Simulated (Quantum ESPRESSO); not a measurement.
# Match the bands to the compounds

SrCl₂ and SrBr₂ in single layers of one structure, both from a PBE calculation by Quantum ESPRESSO. They differ in one element alone, Cl and Br, which stand in one column of the periodic table. Each panel has its zero at its own valence-band top.

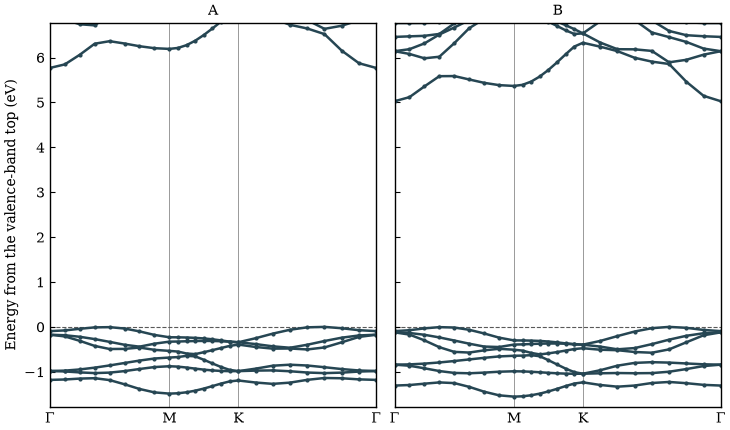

**Which panel shows which compound? The gap falls down the column in these runs.**

A is SrCl₂ and B is SrBr₂.

| compound | a (Å) | gap on the path (eV) | kind | valence top | conduction bottom |
| --- | --- | --- | --- | --- | --- |
| SrCl₂ | 4.45 | 5.77 | indirect | between Γ and K (about 38 % of the way from Γ) | Γ |
| SrBr₂ | 4.60 | 5.03 | indirect | between Γ and K (about 38 % of the way from Γ) | Γ |

Both gaps are indirect on this path. Spin–orbit coupling is left out, which matters most for the heaviest of them.

Wall times in the study that this comes from, which may hold more runs than are used here (Quantum ESPRESSO's pw.x, PBE, 3 atoms, cutoff 56 Ry), on shared hosts:

| run | formula | k-mesh | hardware | wall time |
| --- | --- | --- | --- | --- |
| SCF | SrCl2 | 9×9×1 | 4 MPI ranks of Arm Neoverse V1 | 18 s |
| bands at fixed density | SrCl2 | – | 4 MPI ranks of Arm Neoverse V1 | 16 s |
| SCF | SrBr2 | 9×9×1 | 4 MPI ranks of Arm Neoverse V2 | 13 s |
| bands at fixed density | SrBr2 | – | 4 MPI ranks of Arm Neoverse V2 | 12 s |

Each time is that of one step. Some steps read the files of earlier runs, which need not all be listed here.

[This study's Quantum ESPRESSO runs used version 7.5.]
